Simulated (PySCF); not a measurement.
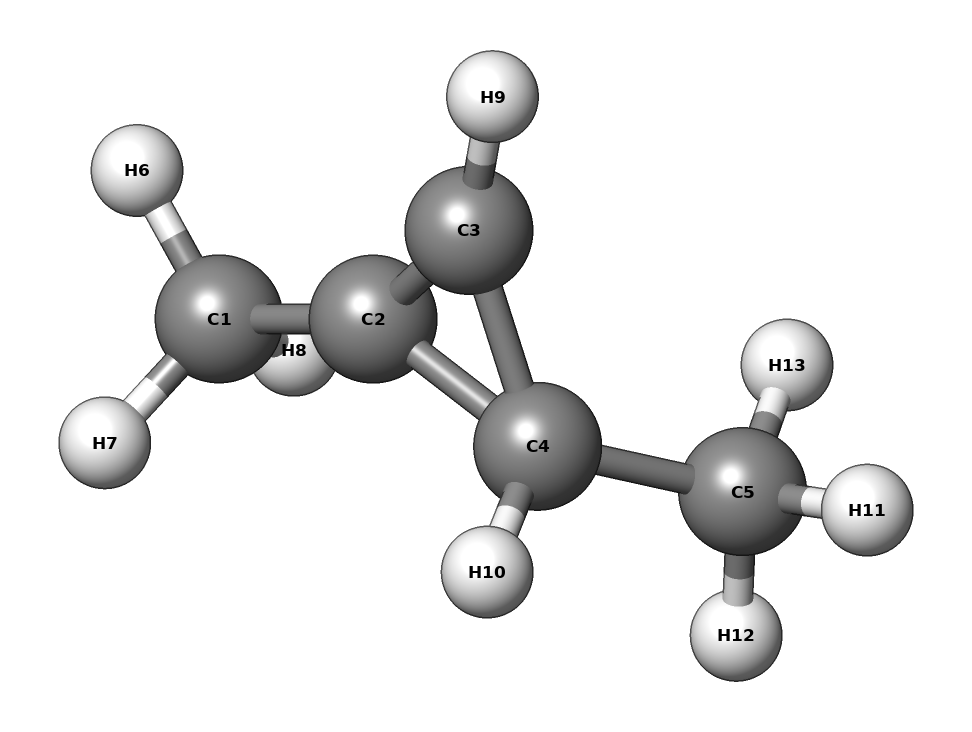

Every bond is drawn as one stick. The computed structure is the end point of a PBE0-D3(BJ)/def2-SVP optimisation. No frequency run is at hand to confirm it as a minimum. Computed with PBE0/pcSseg-1 in chloroform (IEF-PCM) (PySCF 2.14.0).

Which bond has the highest Mayer bond order?

C2–C3, 1.69, at a length of 1.300 Å.

List the Mayer bond orders of C1–C2, C1–H6, C1–H7, C1–H8, C2–C3, C2–C4, C3–C4, C3–H9, C4–C5, C4–H10, C5–H11, C5–H12, C5–H13.

```tsv
bond	Mayer order	length (Å)
C1–C2	1.11	1.471
C1–H6	0.94	1.100
C1–H7	0.94	1.102
C1–H8	0.94	1.102
C2–C3	1.69	1.300
C2–C4	0.91	1.502
C3–C4	0.92	1.501
C3–H9	1.03	1.087
C4–C5	1.02	1.514
C4–H10	0.94	1.105
C5–H11	0.96	1.103
C5–H12	0.96	1.103
C5–H13	0.96	1.102
```

The PBE0/pcSseg-1 NMR shielding run behind this (13 atoms in its input) took 11 s (wall time) on one thread (processor not recorded).
